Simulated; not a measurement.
**Simulated STM of Cu(210)**

Wanted: filled- and empty-state images of Cu(210).

Main program and level: unnamed code; plane-wave DFT, LDA, built-in PAW, in the first sound run; inputs show where later runs differ.

### Step 1. Starting point

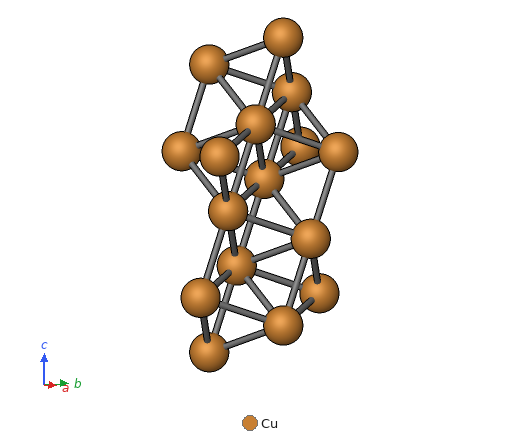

Start, viewed from the side, with the c axis up; copper orange. Some periodic images of atoms are drawn too.

The cell holds 12 atoms: 12 Cu. Cell: a = 3.610 Å, b = 4.421 Å, c = 25.879 Å, α = 90.0°, β = 90.0°, γ = 114.1°. Vacuum lies along c.

### Step 2. Relaxation

The structure is relaxed first, because levels and dipoles at a surface follow the positions of the outer atoms.

input.yaml reads:

```yaml
crystal:
  lattice:
    - [3.61, 0.0, 0.0]
    - [-1.805, 4.0361027, 0.0]
    - [0.0, 0.0, 25.8794259387]
  atoms:
    - { symbol: Cu, position: [0.1, 0.2, 0.3284462345] }
    - { symbol: Cu, position: [0.8, 0.6, 0.3596378282] }
    - { symbol: Cu, position: [0.5, 0.0, 0.3908294219] }
    - { symbol: Cu, position: [0.2, 0.4, 0.4220210157] }
    - { symbol: Cu, position: [0.9, 0.8, 0.4532126094] }
    - { symbol: Cu, position: [0.6, 0.2, 0.4844042031] }
    - { symbol: Cu, position: [0.3, 0.6, 0.5155957969] }
    - { symbol: Cu, position: [0.0, 0.0, 0.5467873906] }
    - { symbol: Cu, position: [0.7, 0.4, 0.5779789843] }
    - { symbol: Cu, position: [0.4, 0.8, 0.6091705781] }
    - { symbol: Cu, position: [0.1, 0.2, 0.6403621718] }
    - { symbol: Cu, position: [0.8, 0.6, 0.6715537655] }
kpoints:
  mp_grid: { grid: [8, 7, 1] }
hamiltonian:
  xc: lda
scf:
  occupations: { method: fermi_dirac, width: 0.1 }
  convergence: { dr2_threshold: 1.0e-08 }
efield:
  axis: 3
  dipole_correction: true
  ramp_position: 0.97
  ramp_width: 0.06
relax:
  f_tol: 0.015
  max_steps: 90
  constraints: [{ sites: [0, 1, 2, 3] }]
output:
  write_potential: true
  write_density: true
  volumetric_format: npy
```

Launch:

```
$ dft run input.yaml --threads 4 --pin off --max-ram 6144MiB --backend cpu --events-out ev --progress --plain --runs-dir out
```

Numbers of over 12 decimals in the logs are rounded to 6 here.

The log of the run:

```text
Warning: crystal.symmetry: narrowed to the stabiliser of the k-point mesh — unitary ops 2 → 1; excluded 1 operation that carries a point of the 8×7×1 mesh (shift [0, 0, 0]) off the mesh (the run samples exactly the mesh kpoints.mp_grid names, as under crystal.symmetry.detect: false, and its converged state has the mesh's symmetry, not the crystal's; ε∞, the Born charges and the force constants of a linear response (`dielectric:` by the response, `phonons.method: dfpt`) are averaged over those of the crystal's operations that the state keeps within a tolerance, where `mesh_tensors`, `unaveraged_element` or `gamma_mean_max_change_ev_ang2` stands beside them; [rest of the remark cut]
Engine: dft, aarch64-unknown-linux-gnu
Pseudopotentials: kind: paw
Pseudopotential: Cu, paw, valence charge 19, recommended cutoff 420 eV (normal), Cu.paw
Functional definition: SPW92
  exchange = slater_x
  correlation = pw_c
Crystal: 12 atoms, lattice volume = 377.072 Å³
Basis set: ecut = 420 eV, 7373 PW (Γ)
Bands: 137, of which v1, the nominal top of the filled ones, is band 114 counted from 1 (113 counted from 0)
Symmetry: 1 space group operations
k-points: 29 of 56 (time reversal used)
Non-local potential: Cu, projectors of the file, l = 0: 3, l = 1: 2, l = 2: 3, l = 3: 1
PAW form: soft (Blöchl's): semilocal exchange-correlation on the pseudo side does not see the compensation charge
PAW frozen core: Cu, regenerated for the run's functional, and the local potential with it (the file was generated under x = pbe(κ = 0.804, μ = 0.219515), c = pbe(β = 0.066725))
PAW one-centre angular grid: Cu, 590 points (default); XC on 64 Gauss nodes
Initial density: superposition of atomic densities (neutral atoms: chi_scale 0, normalization atom), corrected by the library's trained network
Initial wavefunctions: pseudopotential atomic-orbital guess
Functional: x = slater, c = lda
SCF iter   1: F=—  HF=-78664.136820 eV  |F-HF|=—  |Δ(HF+E_count)|=         —  Δρ=1.42e-2  dr2=4.09e-1  ethr=1.77e-3  p=0.000 e·Å  D=6.66e-14 V/Å  ΔV_dip=-0.00 eV  dr2_dipole=3.86e-8  V_vac-E_F(+/−)=4.50/4.50 eV  ⟨swp⟩=6.8  Hψ=16052  notcnv=0  defer=228
efield: sawtooth ramp at fractional position 0.9700 (set: `efield.ramp_position`, or a place that a band, a saddle search or an elastic batch's reference lends), width 0.0600; the density the first Hamiltonian is built on has a dipole p = 0.000 e·Å; the dipole correction subtracts the counter field D = 6.66e-14 V/Å, which shifts the + side's vacuum level by -0.00 eV against the − side's; the planar-averaged density in the ramp window peaks in size at 4.3e-6 e/Å³
preconditioner: auto → LDOS  [metal: Δε(μ)=0.016 eV  Ē_g=8.119 eV  σ=0.100 eV  W_gap=0.04  n_scr=106 (ndim 8)  ℏωp=22.0 eV  f_vac=0.577  D(μ)=4.31/eV (n_scr^D=10)  β→1.0]
SCF iter   2: F=—  HF=-78664.945352 eV  |F-HF|=—  |Δ(HF+E_count)|=   8.09e-1  Δρ=4.00e-2  dr2=3.24e0  ethr=1.79e-4  p=-0.000 e·Å  D=-1.62e-5 V/Å  ΔV_dip=0.00 eV  dr2_dipole=3.25e-7  V_vac-E_F(+/−)=4.69/4.69 eV  ⟨swp⟩=3.0  Hψ=9968  notcnv=0  defer=329  recentre
SCF iter   3: F=—  HF=-78664.060152 eV  |F-HF|=—  |Δ(HF+E_count)|=   8.85e-1  Δρ=2.89e-3  dr2=1.96e-2  ethr=1.79e-4  p=-0.000 e·Å  D=-5.58e-7 V/Å  ΔV_dip=0.00 eV  dr2_dipole=2.49e-8  V_vac-E_F(+/−)=4.57/4.57 eV  ⟨swp⟩=3.0  Hψ=8810  notcnv=0  defer=356
SCF iter   4: F=—  HF=-78664.056196 eV  |F-HF|=—  |Δ(HF+E_count)|=   3.96e-3  Δρ=9.11e-4  dr2=2.08e-3  ethr=8.61e-6  p=-0.000 e·Å  D=-1.06e-5 V/Å  ΔV_dip=0.00 eV  dr2_dipole=5.25e-9  V_vac-E_F(+/−)=4.60/4.60 eV  ⟨swp⟩=2.6  Hψ=6187  notcnv=0  defer=352
SCF iter   5: F=—  HF=-78664.055899 eV  |F-HF|=—  |Δ(HF+E_count)|=   2.96e-4  Δρ=2.68e-4  dr2=1.55e-4  ethr=9.12e-7  p=0.000 e·Å  D=4.29e-6 V/Å  ΔV_dip=-0.00 eV  dr2_dipole=2.43e-8  V_vac-E_F(+/−)=4.60/4.60 eV  ⟨swp⟩=2.0  Hψ=5488  notcnv=0  defer=352
SCF iter   6: F=—  HF=-78664.055896 eV  |F-HF|=—  |Δ(HF+E_count)|=   3.16e-6  Δρ=5.99e-5  dr2=1.14e-5  ethr=6.79e-8  p=-0.000 e·Å  D=-3.88e-6 V/Å  ΔV_dip=0.00 eV  dr2_dipole=8.59e-9  V_vac-E_F(+/−)=4.60/4.60 eV  ⟨swp⟩=3.1  Hψ=6985  notcnv=0  defer=352
SCF iter   7: F=—  HF=-78664.056101 eV  |F-HF|=—  |Δ(HF+E_count)|=   2.05e-4  Δρ=5.62e-5  dr2=8.85e-6  ethr=5.00e-9  p=0.000 e·Å  D=4.40e-6 V/Å  ΔV_dip=-0.00 eV  dr2_dipole=3.07e-8  V_vac-E_F(+/−)=4.61/4.61 eV  ⟨swp⟩=2.2  Hψ=6802  notcnv=0  defer=352
SCF iter   8: F=—  HF=-78664.056102 eV  |F-HF|=—  |Δ(HF+E_count)|=   8.65e-7  Δρ=1.44e-5  dr2=7.18e-7  ethr=3.88e-9  p=-0.000 e·Å  D=-8.11e-7 V/Å  ΔV_dip=0.00 eV  dr2_dipole=4.25e-10  V_vac-E_F(+/−)=4.61/4.61 eV  ⟨swp⟩=2.0  Hψ=5196  notcnv=0  defer=352
SCF iter   9: F=—  HF=-78664.056103 eV  |F-HF|=—  |Δ(HF+E_count)|=   6.69e-7  Δρ=1.08e-5  dr2=3.17e-7  ethr=3.15e-10  p=0.000 e·Å  D=1.43e-6 V/Å  ΔV_dip=-0.00 eV  dr2_dipole=4.04e-9  V_vac-E_F(+/−)=4.61/4.61 eV  ⟨swp⟩=2.7  Hψ=7641  notcnv=0  defer=352
SCF iter  10: F=—  HF=-78664.056102 eV  |F-HF|=—  |Δ(HF+E_count)|=   2.82e-8  Δρ=5.53e-6  dr2=9.79e-8  ethr=1.39e-10  p=-0.000 e·Å  D=-5.93e-7 V/Å  ΔV_dip=0.00 eV  dr2_dipole=4.58e-10  V_vac-E_F(+/−)=4.61/4.61 eV  ⟨swp⟩=2.1  Hψ=5561  notcnv=0  defer=352
SCF iter  11: F=—  HF=-78664.056103 eV  |F-HF|=—  |Δ(HF+E_count)|=   1.12e-7  Δρ=2.62e-6  dr2=2.23e-8  ethr=4.29e-11  p=-0.000 e·Å  D=-3.77e-7 V/Å  ΔV_dip=0.00 eV  dr2_dipole=9.48e-11  V_vac-E_F(+/−)=4.61/4.61 eV  ⟨swp⟩=1.8  Hψ=4896  notcnv=0  defer=352
SCF iter  12: F=-78664.056103 eV  HF=-78664.056103 eV  |F-HF|=1.09e-9  |Δ(HF+E_count)|=   2.43e-8  Δρ=1.08e-6  dr2=3.82e-9  ethr=4.39e-12  p=-0.000 e·Å  D=-8.85e-8 V/Å  ΔV_dip=0.00 eV  dr2_dipole=4.78e-11  V_vac-E_F(+/−)=4.61/4.61 eV  ⟨swp⟩=8.5  Hψ=24207  notcnv=0
SCF 1 converged in 12 iterations: F = -78664.056103 eV  dr2 = 3.82e-9
  greatest PAW one-centre occupation: 1.000 electrons in one spin orbital (limit 2), on the Cu atom at site 0 (counted from 0), in its partial waves of l = 0
relax step   1: F+E_penalty+E_count = -78664.05610262 eV  Δ(F+E_penalty+E_count) = +0.000e0 eV  max|allowed force component| = 1.258e0 eV/Å  Δτ_max = 0.0000 Å  (12 SCF iters, accepted)
Initial density: handed on by an earlier stage of this run
Initial wavefunctions: those handed on with the density
iter 1 solved again at ethr=2.75e-4 eV; its pass at ethr=3.10e-3 eV (dr2=6.27e-1 eV) is discarded
SCF iter   1: F=—  HF=-78664.407246 eV  |F-HF|=—  |Δ(HF+E_count)|=         —  Δρ=1.52e-2  dr2=6.48e-1  ethr=2.75e-4  p=0.000 e·Å  D=1.42e-7 V/Å  ΔV_dip=-0.00 eV  dr2_dipole=5.57e-2  V_vac-E_F(+/−)=4.57/4.57 eV  ⟨swp⟩=1.7  Hψ=15483  notcnv=0  defer=287
[...]
relax step   5: F+E_penalty+E_count = -78664.42849425 eV  Δ(F+E_penalty+E_count) = -5.161e-3 eV  max|allowed force component| = 6.973e-3 eV/Å  Δτ_max = 0.0729 Å  (10 SCF iters, accepted)
SCF iter   1: F=—  HF=-78664.441061 eV  |F-HF|=—  |Δ(HF+E_count)|=         —  Δρ=3.30e-3  dr2=2.33e-2  ethr=1.14e-4  p=-0.007 e·Å  D=-3.45e-3 V/Å  ΔV_dip=0.09 eV  dr2_dipole=7.94e-4  V_vac-E_F(+/−)=4.66/4.57 eV  ⟨swp⟩=4.3  Hψ=8137  notcnv=0  defer=342
efield: sawtooth ramp at fractional position 0.9700 (set: `efield.ramp_position`, or a place that a band, a saddle search or an elastic batch's reference lends), width 0.0600; the density the first Hamiltonian is built on has a dipole p = -0.007 e·Å; the dipole correction subtracts the counter field D = -3.45e-3 V/Å, which shifts the + side's vacuum level by +0.09 eV against the − side's; the planar-averaged density in the ramp window peaks in size at 3.5e-6 e/Å³
preconditioner: auto → LDOS  [metal: Δε(μ)=0.018 eV  Ē_g=8.506 eV  σ=0.100 eV  W_gap=0.04  n_scr=106 (ndim 8)  ℏωp=22.0 eV  f_vac=0.596  D(μ)=3.84/eV (n_scr^D=10)  β→1.0]
SCF iter   2: F=—  HF=-78664.430416 eV  |F-HF|=—  |Δ(HF+E_count)|=   1.06e-2  Δρ=1.36e-3  dr2=5.31e-3  ethr=1.02e-5  p=-0.008 e·Å  D=-3.62e-3 V/Å  ΔV_dip=0.09 eV  dr2_dipole=1.88e-4  V_vac-E_F(+/−)=4.67/4.57 eV  ⟨swp⟩=2.1  Hψ=7836  notcnv=0  defer=340
SCF iter   3: F=—  HF=-78664.430197 eV  |F-HF|=—  |Δ(HF+E_count)|=   2.19e-4  Δρ=1.72e-3  dr2=6.57e-3  ethr=2.33e-6  p=-0.006 e·Å  D=-3.05e-3 V/Å  ΔV_dip=0.08 eV  dr2_dipole=4.82e-5  V_vac-E_F(+/−)=4.65/4.57 eV  ⟨swp⟩=3.0  Hψ=7762  notcnv=0  defer=340
SCF iter   4: F=—  HF=-78664.428928 eV  |F-HF|=—  |Δ(HF+E_count)|=   1.27e-3  Δρ=4.15e-4  dr2=3.75e-4  ethr=2.33e-6  p=-0.007 e·Å  D=-3.31e-3 V/Å  ΔV_dip=0.09 eV  dr2_dipole=3.61e-7  V_vac-E_F(+/−)=4.66/4.57 eV  ⟨swp⟩=2.0  Hψ=5718  notcnv=0  defer=340
SCF iter   5: F=—  HF=-78664.428843 eV  |F-HF|=—  |Δ(HF+E_count)|=   8.52e-5  Δρ=1.46e-4  dr2=4.52e-5  ethr=1.65e-7  p=-0.007 e·Å  D=-3.45e-3 V/Å  ΔV_dip=0.09 eV  dr2_dipole=8.51e-8  V_vac-E_F(+/−)=4.66/4.57 eV  ⟨swp⟩=2.0  Hψ=6671  notcnv=0  defer=340
SCF iter   6: F=—  HF=-78664.428850 eV  |F-HF|=—  |Δ(HF+E_count)|=   7.00e-6  Δρ=2.71e-5  dr2=2.61e-6  ethr=1.98e-8  p=-0.007 e·Å  D=-3.46e-3 V/Å  ΔV_dip=0.09 eV  dr2_dipole=5.09e-7  V_vac-E_F(+/−)=4.66/4.57 eV  ⟨swp⟩=2.1  Hψ=6844  notcnv=0  defer=340
SCF iter   7: F=—  HF=-78664.429028 eV  |F-HF|=—  |Δ(HF+E_count)|=   1.77e-4  Δρ=2.17e-5  dr2=1.70e-6  ethr=1.14e-9  p=-0.007 e·Å  D=-3.47e-3 V/Å  ΔV_dip=0.09 eV  dr2_dipole=2.94e-7  V_vac-E_F(+/−)=4.66/4.57 eV  ⟨swp⟩=3.0  Hψ=8245  notcnv=0  defer=340
SCF iter   8: F=—  HF=-78664.429028 eV  |F-HF|=—  |Δ(HF+E_count)|=   2.96e-8  Δρ=1.51e-5  dr2=8.00e-7  ethr=7.47e-10  p=-0.007 e·Å  D=-3.48e-3 V/Å  ΔV_dip=0.09 eV  dr2_dipole=1.26e-7  V_vac-E_F(+/−)=4.66/4.57 eV  ⟨swp⟩=2.2  Hψ=4677  notcnv=0  defer=340
SCF iter   9: F=—  HF=-78664.429027 eV  |F-HF|=—  |Δ(HF+E_count)|=   6.43e-8  Δρ=5.90e-6  dr2=1.16e-7  ethr=3.51e-10  p=-0.007 e·Å  D=-3.48e-3 V/Å  ΔV_dip=0.09 eV  dr2_dipole=1.51e-8  V_vac-E_F(+/−)=4.66/4.57 eV  ⟨swp⟩=1.4  Hψ=3872  notcnv=0  defer=340
SCF iter  10: F=-78664.429027 eV  HF=-78664.429027 eV  |F-HF|=2.22e-8  |Δ(HF+E_count)|=   1.35e-8  Δρ=8.03e-7  dr2=5.15e-9  ethr=4.39e-12  p=-0.007 e·Å  D=-3.48e-3 V/Å  ΔV_dip=0.09 eV  dr2_dipole=1.47e-9  V_vac-E_F(+/−)=4.66/4.57 eV  ⟨swp⟩=8.1  Hψ=28815  notcnv=0
SCF 6 converged in 10 iterations: F = -78664.429027 eV  dr2 = 5.15e-9
relax step   6: F+E_penalty+E_count = -78664.42902747 eV  Δ(F+E_penalty+E_count) = -5.332e-4 eV  max|allowed force component| = 6.140e-3 eV/Å  Δτ_max = 0.0374 Å  (10 SCF iters, accepted)
NSCF: frozen V_eff on 29 k-points
the band table was solved once a step of the walk had ended and its energy, with any forces and stress, was formed, with the checks that follow a solve (19659 applications of the Hamiltonian). They found nothing against the state; the energy, forces and stress were not computed again (output.eigenvalues in the input reference)
WARN: The output density's exchange-correlation potential varies sharply where the density is thin. Do not read a vacuum level from v_tot or v_xc, or from such a field of the output density. On a cell that repeats whose density bears no net charge and no dipole along the vacuum's axis use v_es (v_loc + v_h of the components); under efield.dipole_correction with no amplitude use v_es + v_field, which holds any externa [...]
SCF converged after 10 iterations
Free energy (F): -78664.429027 eV
Harris-Foulkes:  -78664.429027 eV  (|F-HF|=2.22e-8)
Internal energy: -78664.305136 eV  (E = F + TS)
E sigma→0 (E₀):  -78664.367082 eV
Entropy (-TS):   -0.123892 eV (-10.324 meV/atom)
Fermi energy:    3.290351 eV
Dipole field:    D = -0.003521 V/Å  (p = -0.007338 e·Å, saw-weighted, corrected)
Work function:   Φ+ = 4.6601 eV   Φ− = 4.5690 eV
Levels:          The Fermi level and band energies are counted from a zero that moves with the ramp; work functions are not
--- Per-component energies (eV) ---
  E_band       = -7331.268613
  E_kinetic    = 3609.714166
  E_local      = -630983.639219  (includes V_loc(G=0)·N_el)
  E_nonlocal   = 4742.077090
  E_hartree    = 311063.337481
  E_xc         = -1066.041646
  E_vxc        = -1382.558075  (∫ρ·V_xc dr)
  E_paw        = -19129.263716  (= ΣΔE_a)
  E_vpaw       = -5443.392734  (= ΣTr[D̂ρ^β])
  E_aug_tail   = 0.002642  (compensation charges beyond the density's cutoff)
  E_efield     = 0.000013  (sawtooth field / dipole correction)
  E_vefield    = -0.139990  (∫n·V_field dr)
  E_ewald      = 253094.112132
  E_core_change = 5.395921  (= ΣΔE_core)
  E_smearing   = -0.123892  (= −TS)
  E_closure    = 0.000000  (closes the sum)
  Σ components = -78664.429027   (vs F -78664.429027, Δ=0.00e0)
--- Forces (eV/Å), atoms counted from 1 ---
  atom   1  Cu     0.00259397     0.02803975     1.24784407
  atom   2  Cu    -0.00178436    -0.13659707     0.11970161
  atom   3  Cu    -0.00383022     0.03186061    -0.62105885
  atom   4  Cu     0.00343921     0.07279361    -0.74621343
  atom   5  Cu    -0.00003596     0.00037220     0.00049489
  atom   6  Cu    -0.00001024     0.00185230    -0.00060508
  atom   7  Cu    -0.00008029     0.00154620     0.00083932
  atom   8  Cu    -0.00000356     0.00040713    -0.00153713
  atom   9  Cu    -0.00018975    -0.00256746    -0.00237790
  atom  10  Cu    -0.00008029     0.00614045     0.00104935
  atom  11  Cu    -0.00008044    -0.00205542     0.00013773
  atom  12  Cu     0.00006009    -0.00168567     0.00155976
  max |Σ_I F_I| component: 1.66e-4 eV/Å
--- Band table (eV; the first three rows and the last of 29) ---
  k-point 0: bands = [... 110 lower, 1.9079, 1.9842, 3.1357, 4.6618, 5.1050, 5.3219, 5.8463, 6.5489, ... 19 higher]
  k-point 1: bands = [... 110 lower, 1.9114, 2.0224, 3.2317, 3.2876, 4.0385, 5.1800, 5.3247, 6.9233, ... 19 higher]
  k-point 2: bands = [... 110 lower, 1.9232, 2.0165, 2.2283, 2.6337, 3.6589, 3.7220, 5.4065, 5.6394, ... 19 higher]
  k-point 28: bands = [... 110 lower, 1.9249, 2.2672, 2.3789, 2.7904, 2.9673, 3.7550, 4.0119, 4.6840, ... 19 higher]
--- Relaxed structure (6 steps of the walk, 6 accepted, 0 SCFs on fresh bases) ---
  F+E_penalty+E_count = -78664.42902747 eV   max|allowed force component| = 6.140e-3 eV/Å
  atoms:
    - { symbol: Cu, position: [0.1, 0.2, 0.328446] }
    - { symbol: Cu, position: [0.800000, 0.600000, 0.359638] }
    - { symbol: Cu, position: [0.5, 0.0, 0.390829] }
    - { symbol: Cu, position: [0.2, 0.4, 0.422021] }
    - { symbol: Cu, position: [0.902468, 0.805318, 0.449552] }
    - { symbol: Cu, position: [0.606234, 0.212610, 0.479777] }
    - { symbol: Cu, position: [0.311849, 0.623917, 0.509072] }
    - { symbol: Cu, position: [0.013996, 0.027979, 0.538297] }
    - { symbol: Cu, position: [0.716816, 0.434316, 0.566765] }
    - { symbol: Cu, position: [0.428433, 0.857000, 0.598772] }
    - { symbol: Cu, position: [0.129261, 0.258735, 0.626101] }
    - { symbol: Cu, position: [0.828284, 0.657033, 0.649864] }
```

It took 6.1 min on 4 threads of Arm Neoverse V2, shared host; peak memory 1.8 GiB; 24 min of CPU time.

Relaxation path:

```tsv
step	energy less that of the first step (eV)	largest force component (eV/Å)
1	0.0000	1.2581
2	-0.2048	0.8371
3	-0.3204	0.2219
4	-0.3672	0.0947
5	-0.3724	0.0070
6	-0.3729	0.0061
```

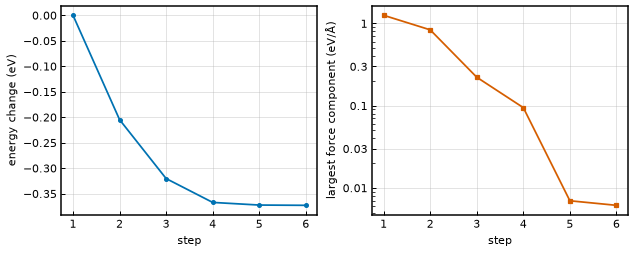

Energy and largest force along the relaxation.

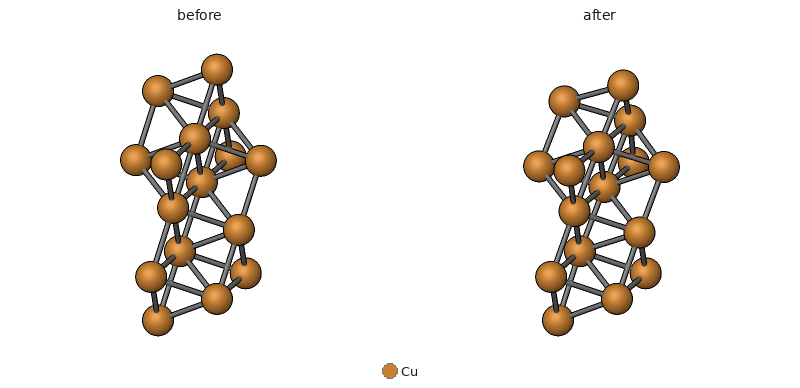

The structure before and after the relaxation, drawn at the same scale.

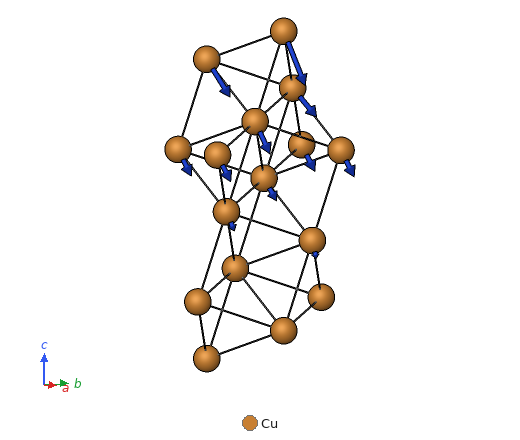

Displacements in the relaxation, exaggerated; the longest in the cell stands for 0.61 Å. Some periodic images of atoms are drawn too.

The atoms that moved most (Å):

```tsv
atom	dx	dy	dz	length
Cu12	-0.001	0.230	-0.561	0.607
Cu11	0.000	0.237	-0.369	0.439
Cu10	0.000	0.230	-0.269	0.354
Cu9	-0.001	0.139	-0.290	0.322
Cu8	0.000	0.113	-0.220	0.247
Cu7	0.000	0.097	-0.169	0.194
Cu6	0.000	0.051	-0.120	0.130
Cu5	-0.001	0.021	-0.095	0.097
```

Numbers from this step:

| Item | Value |
| --- | --- |
| energy at zero smearing | -78664.3671 eV |
| work function, upper face | 4.660 eV |
| work function, lower face | 4.569 eV |
| dipole along the normal | -0.007338 e·Å |
| step between the vacuum levels | 0.09113 eV |

The relaxation took 6 steps and lowered the energy by 0.37 eV; the largest force on the free atoms ends at 0.0061 eV/Å.

The work function of the upper face is 4.66 eV.

(Part 1 of 3 ends here.)

[Logs are printed without paths, hosts, clocks, repeated set-up lines and the standing remarks that a program may print on its own settings, such as how far it seeks lower states.]

[Hosts, paths, dates, database ids (printed as entryN), source tags and the programs' standing remarks are cut or masked in the printed files.]
